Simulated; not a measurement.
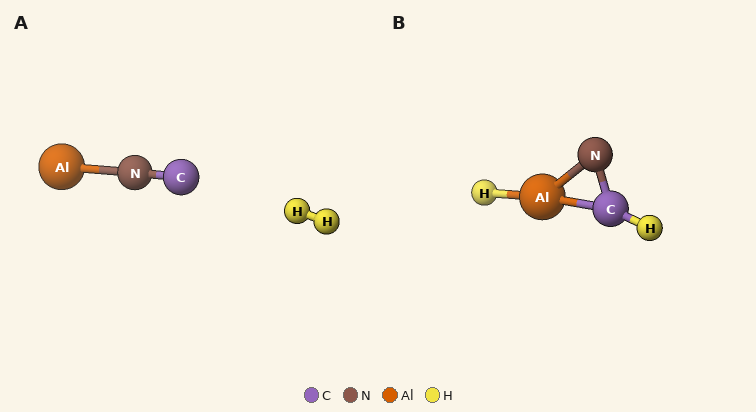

2 stationary structures of one formula. Geometries: PBE0-D4/def2-TZVP. Electronic energies: RHF-CCSD(T) (frozen core)/def2-TZVPP, without zero-point energy. No frequency run is at hand to confirm each as a minimum.

Rank them by energy, lowest first.

Answer. A is lowest; B lies 0.941 eV above it (Cs).

Give E(B) − E(A) in eV at these levels too: PBE0-D4/def2-TZVP; r2SCAN-D4/def2-TZVPP; RHF-CCSD(T) (frozen core)/def2-TZVPP; ωB97M-V/def2-TZVPP; PBE-D4/def2-TZVPP; B3LYP-D4/def2-TZVPP; PBE0-D4/def2-TZVPP.

```csv
level,E(B) − E(A) (eV)
PBE0-D4/def2-TZVP,+0.562
r2SCAN-D4/def2-TZVPP,+0.443
RHF-CCSD(T) (frozen core)/def2-TZVPP,+0.941
ωB97M-V/def2-TZVPP,+0.931
PBE-D4/def2-TZVPP,+0.530
B3LYP-D4/def2-TZVPP,+0.915
PBE0-D4/def2-TZVPP,+0.556
```

Run times: 14 timed runs behind this (inputs of 5 atoms) needed 1.4 to 22 s of wall time each (median 2.8 s), on 2 threads of Intel Xeon Platinum 8259CL. The hosts were shared, so the times are rough. The program was a development build.
